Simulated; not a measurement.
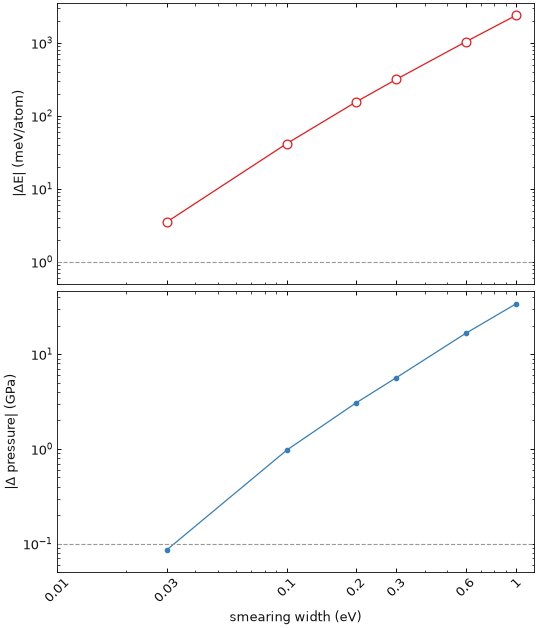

One cell, run at 7 values of the smearing width.
- system: Co (P6_3/mmc, 2 atoms in the cell)
- method: DFT, r2SCAN, plane waves (500 eV) with PAW, scalar-relativistic; 15×15×8 k-mesh, no spin polarisation, Fermi–Dirac smearing
ΔE is the free energy less its value at the smallest setting, 0.01 eV.
Dashed lines or grey bands mark the tolerance: 1 meV/atom and 0.1 GPa.
On logarithmic panels, open markers lie below the reference value and filled ones above.

From which setting is the free energy converged to 1 meV/atom?

Answer. The free energy at the last setting but one, 0.03 eV, is still more than 1 meV/atom from the smallest setting's value, so the scan doesn't show it converged. It is off by 2400 meV/atom at 1 eV, 150 meV/atom at 0.2 eV and 3.5 meV/atom at 0.03 eV (always below it). The free energy falls with the width because it holds the −TS term of the fractional occupations.

And the pressure, to 0.1 GPa?

Answer. The pressure is within 0.1 GPa of the smallest setting's value from 0.03 eV down. It is off by 34 GPa at 1 eV, 5.7 GPa at 0.3 eV and 0.97 GPa at 0.1 eV (always above it).

Timing: 7 timed runs behind this (inputs of 2 atoms) took 2.3 to 3.8 s of wall time each (median 2.5 s), on 2 threads of AMD EPYC 9R14 (Zen 4). Launch command: `dft run input.yaml --threads 2 --pin off --max-ram 5120MiB --backend cpu --events-out ev --progress --plain --runs-dir out`. The hosts were shared, and the program was a development build.
